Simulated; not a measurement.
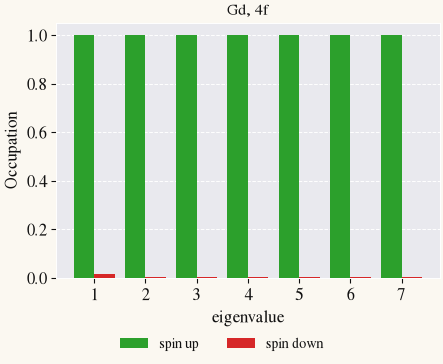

Eigenvalues of the local occupation matrix of the f shell (Löwdin-orthogonalised atomic projectors).

System: GdSe2, space group Fm-3m, 3 atoms in the cell, fluorite type.

Level of theory: DFT PBE+U, scalar-relativistic, plane waves, PAW, Ueff = 6 eV on Gd f, spin-polarised, 4×4×4 k mesh, Gaussian smearing of 0.05 eV.

**How many states of the shell are filled, counting eigenvalues over 0.6?**

Counting eigenvalues over 0.6 as filled, Gd has 7 filled f states (f⁷), 7 up and 0 down; the eigenvalues sum to 7.0.

The structure was built from a prototype or by substitution, so it need not be a known phase. The k mesh is coarse for this system. Spin-orbit coupling is left out, which matters for Gd. Open shells can settle in several states, and this one need not be the lowest.

Run time: the PBE+U single point behind this (3 atoms in its input) took 4.2 s (wall time) on 2 threads of Arm Neoverse V2, with a peak memory of 0.43 GiB. The host was shared with other jobs. The program was a development build.
